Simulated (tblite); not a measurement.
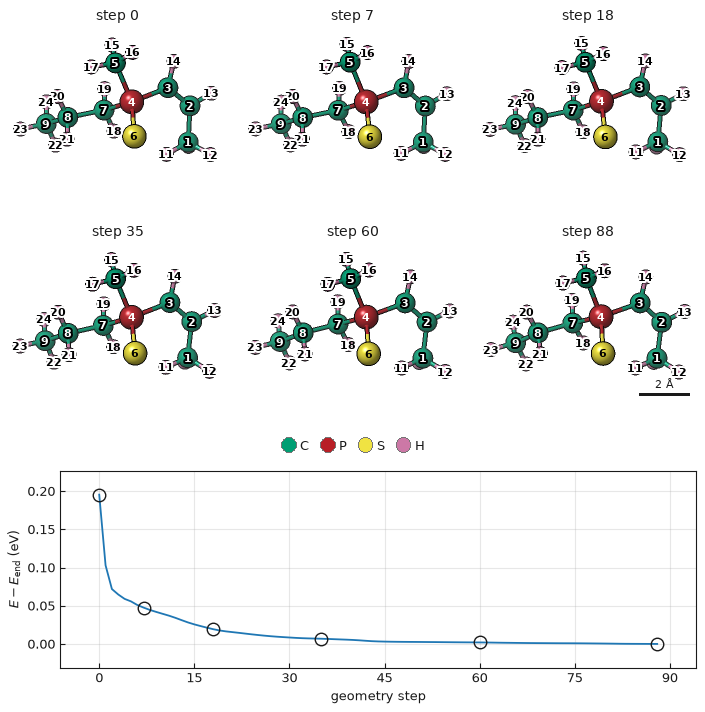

Frames of a relaxation of C7H15PS, marked on the history of the run. Style: ball-and-stick. Shown from a free direction.

Theory: GFN2-xTB geometry optimisation, gas phase (tblite 0.8.0). 

Question: What happens along the run?

Answer: The atom that moves furthest after the best rigid fit is an H atom (0.25 Å). Largest moves by element: H 0.25 Å, S 0.22 Å, C 0.19 Å, P 0.11 Å. Among the contacts that change: C–P 1.751 → 1.819 Å, C–P 1.818 → 1.853 Å, C–C 1.363 → 1.328 Å, C–H 1.106 → 1.089 Å. Among the angles between lasting bonds that change: C–C–H 115.3° → 120.4°, P–C–C 115.0° → 110.8°, C–C–H 114.3° → 110.7°. After 88 geometry steps the energy has fallen by 0.195 eV. Cost: 1.1 s on 1 thread of AMD EPYC 7B13 (shared host). From step 0 to 7: an H atom moves most (0.05 Å), energy −0.148 eV. From step 7 to 18: an H atom moves most (0.11 Å), energy −0.028 eV. From step 18 to 35: an H atom moves most (0.09 Å), energy −0.012 eV. From step 35 to 60: an H atom moves most (0.10 Å), energy −0.005 eV. From step 60 to 88: an H atom moves most (0.10 Å), energy −0.002 eV.

| step | E − E(0), eV |
| --- | --- |
| 0 | 0.0000 |
| 1 | -0.0925 |
| 2 | -0.1236 |
| 3 | -0.1307 |
| 4 | -0.1364 |
| 5 | -0.1397 |
| 6 | -0.1444 |
| 7 | -0.1478 |
| 8 | -0.1509 |
| 9 | -0.1535 |
| 10 | -0.1560 |
| 14 | -0.1672 |
| 18 | -0.1761 |
| 22 | -0.1808 |
| 26 | -0.1845 |
| 31 | -0.1875 |
| 35 | -0.1886 |
| 39 | -0.1898 |
| 43 | -0.1918 |
| 47 | -0.1926 |
| 51 | -0.1928 |
| 55 | -0.1931 |
| 59 | -0.1934 |
| 63 | -0.1938 |
| 67 | -0.1942 |
| 72 | -0.1944 |
| 76 | -0.1946 |
| 80 | -0.1949 |
| 84 | -0.1953 |
| 88 | -0.1954 |
